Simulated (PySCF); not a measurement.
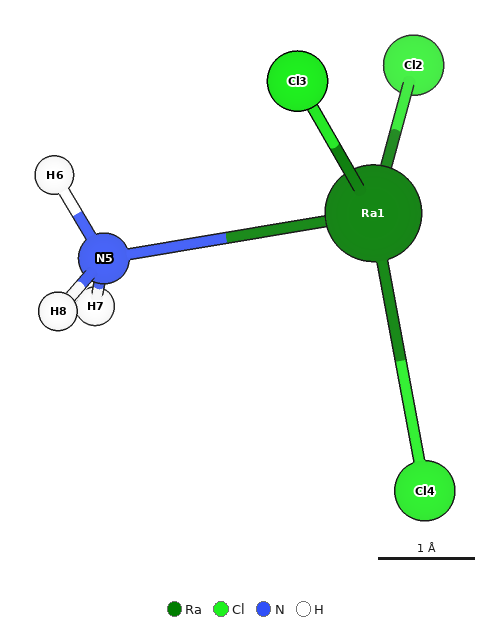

Fig. 1: The structure as given in the input (ball-and-stick view, seen at a tilt; atoms are numbered from 1 in the order of the input). Sticks mark near contacts.

## RaNH$_{3}$Cl$_{3}$: a changed input and its effect

System: RaNH$_{3}$Cl$_{3}$ (Ra(Cl)3(NH3)-), charge −1.
Method of run 1: RKS PBE0, Ra CRENBL with ECP78, Cl def2-SVP, N def2-SVP, H def2-SVP; non-relativistic Hamiltonian with a scalar-relativistic core potential; density fitting (PySCF 2.14.0).

Text and figures count atoms from 1; the logs count them from 0 in places.

### Input, run 1
```python
mol = gto.M(atom='''
Ra     0.12552    -0.12552     0.12552
Cl     1.36479     2.25305     1.36479
Cl    -2.25305    -1.36479     1.36479
Cl     1.36479    -1.36479    -2.25305
N     -1.57564     1.57564    -1.57564
H     -2.18120     2.18120    -1.02252
H     -1.02252     2.18120    -2.18120
H     -2.18120     1.02252    -2.18120''',
    basis={'Ra': 'CRENBL', 'Cl': 'def2-SVP', 'N': 'def2-SVP', 'H': 'def2-SVP'},
    ecp={'Ra': 'CRENBL'},
    charge=-1, spin=0)
mf = dft.RKS(mol, xc='PBE0')
mf.grids.atom_grid = (75, 302)  # f atoms: at least (60, 302), unpruned
mf = mf.density_fit()  # Ra AutoAux, Cl def2-universal-JKFIT, N def2-universal-JKFIT, H def2-universal-JKFIT
mf.conv_tol = 1e-09; mf.max_cycle = 55
mf.kernel(dm0)
```

The script is an equivalent of the set-up of the self-consistent field. The run itself was carried out by a driver, which started from the orbitals of the step before it where there was one and computed the further properties.

Command:
```bash
OMP_NUM_THREADS=2 python <driver script>
```

Hardware: 2 threads of Arm Neoverse V1, 24 GiB of memory available, shared host.

### Output (run 1)
```
init E= -1460.60042450334
  HOMO = -0.119074391534094  LUMO = 0.0831704281161093  gap/eV = 5.50336
cycle= 1 E= -1460.60042513771  delta_E= -6.34e-07  |g|= 0.000202  |ddm|= 0.00311
  HOMO = -0.119133542744088  LUMO = 0.0831709379348751  gap/eV = 5.50499
cycle= 2 E= -1460.60042514466  delta_E= -6.95e-09  |g|= 0.000144  |ddm|= 0.000733
  HOMO = -0.119111807512875  LUMO = 0.0831696776642097  gap/eV = 5.50436
cycle= 3 E= -1460.60042515003  delta_E= -5.37e-09  |g|= 2.15e-05  |ddm|= 0.000487
  HOMO = -0.119114155313472  LUMO = 0.0831701896575971  gap/eV = 5.50444
cycle= 4 E= -1460.60042515015  delta_E= -1.21e-10  |g|= 8.85e-06  |ddm|= 0.000174
  HOMO = -0.119113553952515  LUMO = 0.0831698322723566  gap/eV = 5.50441
Extra cycle  E= -1460.60042515016  delta_E= -1.82e-12  |g|= 8.16e-06  |ddm|= 9.02e-05
converged SCF energy = -1460.60042515016
```

The input of run 2 differs as follows (lines with − go, lines with + come):
```diff
-    basis={'Ra': 'CRENBL', 'Cl': 'def2-SVP', 'N': 'def2-SVP', 'H': 'def2-SVP'},
+    basis={'Ra': 'CRENBL', 'Cl': 'def2-TZVP', 'N': 'def2-TZVP', 'H': 'def2-TZVP'},
-mf.conv_tol = 1e-09; mf.max_cycle = 55
+mf.conv_tol = 1e-08; mf.max_cycle = 55
```

Predict how the results change.

The total energy of run 2 is 338.5 kcal/mol lower, which measures the change of settings and not a stability. The largest force goes from 0.050 to 0.457 eV/Å. The HOMO goes from −3.24 to −3.59 eV. The LUMO goes from 2.26 to 2.13 eV. The SCF takes 10 iterations against 4. The basis functions go from 123 to 200.

### Output (run 2)
```
init E= -1500.56605931459
  HOMO = -0.0133624128546933  LUMO = 0.0708891500689116  gap/eV = 2.29260
cycle= 1 E= -1459.4762146757  delta_E= 41.1  |g|= 4.09  |ddm|= 7.38
  HOMO = -0.273147813354599  LUMO = 0.0567416700207856  gap/eV = 8.97675
cycle= 2 E= -1459.80642672743  delta_E= -0.33  |g|= 2.95  |ddm|= 8.74
  HOMO = -0.108494122579081  LUMO = 0.0795824037798607  gap/eV = 5.11782
cycle= 3 E= -1461.11276135357  delta_E= -1.31  |g|= 0.348  |ddm|= 3.46
  HOMO = -0.134932962952019  LUMO = 0.0748082187473131  gap/eV = 5.70735
cycle= 4 E= -1461.13235354898  delta_E= -0.0196  |g|= 0.193  |ddm|=  0.5
  HOMO = -0.135626753567019  LUMO = 0.0788598994582489  gap/eV = 5.83648
cycle= 5 E= -1461.13951139485  delta_E= -0.00716  |g|= 0.0372  |ddm|= 0.155
  HOMO = -0.13218637069996  LUMO = 0.0779687825850839  gap/eV = 5.71861
cycle= 6 E= -1461.139827209  delta_E= -0.000316  |g|= 0.00539  |ddm|= 0.0695
  HOMO = -0.13183663797127  LUMO = 0.0783496306743845  gap/eV = 5.71946
cycle= 7 E= -1461.13983590869  delta_E= -8.7e-06  |g|= 0.00165  |ddm|= 0.0179
  HOMO = -0.132035315836702  LUMO = 0.0783281280678463  gap/eV = 5.72428
cycle= 8 E= -1461.13983658502  delta_E= -6.76e-07  |g|= 0.000241  |ddm|= 0.00197
  HOMO = -0.132022386501512  LUMO = 0.0783230152384194  gap/eV = 5.72379
cycle= 9 E= -1461.13983660278  delta_E= -1.78e-08  |g|= 2.62e-05  |ddm|= 0.000718
  HOMO = -0.132020231358067  LUMO = 0.0783230171953326  gap/eV = 5.72373
cycle= 10 E= -1461.13983660295  delta_E= -1.69e-10  |g|= 7.94e-06  |ddm|= 0.000104
  HOMO = -0.132019749729555  LUMO = 0.0783236515462805  gap/eV = 5.72374
Extra cycle  E= -1461.13983660295  delta_E= -6.14e-12  |g|= 7.37e-06  |ddm|= 1.61e-05
converged SCF energy = -1461.13983660295
```

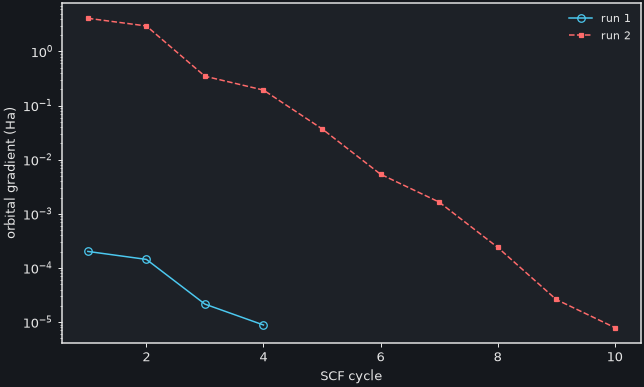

Fig. 2: Convergence of the two runs: orbital gradient against the SCF cycle. Run 1 takes 4 cycles in all, and run 2 takes 10.

### The two runs side by side

| quantity | run 1 | run 2 |
| --- | --- | --- |
| outcome | converged | converged |
| total energy (hartree) | −1460.600425 | −1461.139837 |
| HOMO (eV) | −3.24 | −3.59 |
| LUMO (eV) | 2.26 | 2.13 |
| largest force (eV/Å) | 0.050 | 0.457 |
| SCF iterations | 4 | 10 |
| basis functions | 123 | 200 |
| wall time (shared host) | 21 s | 17 s |
